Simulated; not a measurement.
```xyz
8

C     0.0793    0.4614   -0.6264
F     3.0524   -0.0332    0.2228
Ga    3.0258    0.6332   -1.3770
O     1.0887    0.8278   -1.6256
H     0.6303    0.0727    0.2367
H    -0.5682   -0.3127   -1.0560
H    -0.4834    1.3630   -0.3556
H     0.6938    1.1848   -2.4377
```

Geometry: PBE0-D3(BJ)/def2-SVP.

All numbers below come from isolated molecule in a Gaussian basis; Kohn-Sham density functional theory, functional PBE0.

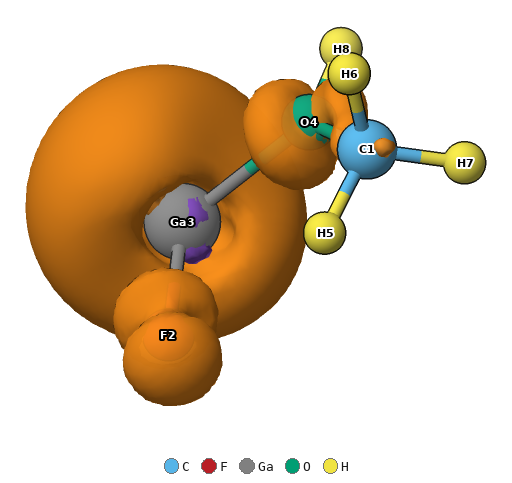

CH₄FGaO (charge +1, doublet). Isosurfaces of the spin density (α minus β) at +0.015 (orange) and −0.015 e/Å³ (purple), seen at an oblique angle.

Q: Which atoms carry the spin?

A: The unpaired spin (1 electron) lies mostly on Ga3 (about 0.8) and F2 (about 0.1), in electrons by Hirshfeld's partition.

Cost: the run behind this (8 atoms in its input) needed 7.8 s (wall time) on 2 threads of Intel Xeon Platinum 8488C (Sapphire Rapids). The host was shared, and the program was a development build.
